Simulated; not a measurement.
# BClH6Si: the cost of one run

Method: RKS BLYP-D4/cc-pVDZ.

**1. The starting structure**

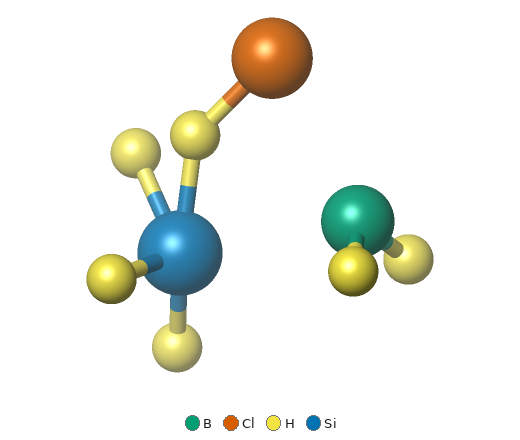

Start, viewed from a chosen angle; boron teal, chlorine orange, hydrogen yellow, silicon blue.

As a file:

```xyz
9

B     0.0000    0.0000    0.0000
Cl    0.0000    0.0000    2.2100
H     1.0305    0.0000   -0.5950
H    -1.0305    0.0000   -0.5950
Si    0.0940   -2.1331    0.7095
H    -0.6959   -2.9783   -0.1812
H     1.4817   -2.5871    0.7061
H    -0.4425   -2.2202    2.0645
H     0.0569   -1.2896    1.8528
```

**2. A restrained relaxation towards end A**

Springs on the bonds that form and break draw the guess towards this end; the thresholds are loose.

File input.yaml:

```yaml
crystal:
  periodic: [false, false, false]
  atoms:
    - { symbol: B, position_ang: [0.0, 0.0, 0.0] }
    - { symbol: Cl, position_ang: [0.0, 0.0, 2.21] }
    - { symbol: H, position_ang: [1.0305, 0.0, -0.595] }
    - { symbol: H, position_ang: [-1.0305, 0.0, -0.595] }
    - { symbol: Si, position_ang: [0.094, -2.1331, 0.7095] }
    - { symbol: H, position_ang: [-0.6959, -2.9783, -0.1812] }
    - { symbol: H, position_ang: [1.4817, -2.5871, 0.7061] }
    - { symbol: H, position_ang: [-0.4425, -2.2202, 2.0645] }
    - { symbol: H, position_ang: [0.0569, -1.2896, 1.8528] }
basis:
  gaussian: { orbitals: cc-pVDZ }
hamiltonian:
  xc: blyp
  dispersion: d4
relax:
  f_tol: 0.15
  max_steps: 25
  restrain:
    - { distance: [0, 4], at: 3.15, k: 30.0 }
    - { distance: [8, 1], at: 2.57, k: 30.0 }
    - { distance: [0, 1], at: 1.86, k: 30.0 }
    - { distance: [8, 4], at: 1.46, k: 30.0 }
```

On the command line:

```bash
$ dft run input.yaml --threads 1 --pin off --max-ram 2048MiB --backend cpu --events-out ev --progress --plain --runs-dir out
```

What time and memory should one allow on 1 thread of Arm Neoverse V2, shared host?

About 34 s, with a peak of 0.12 GiB.
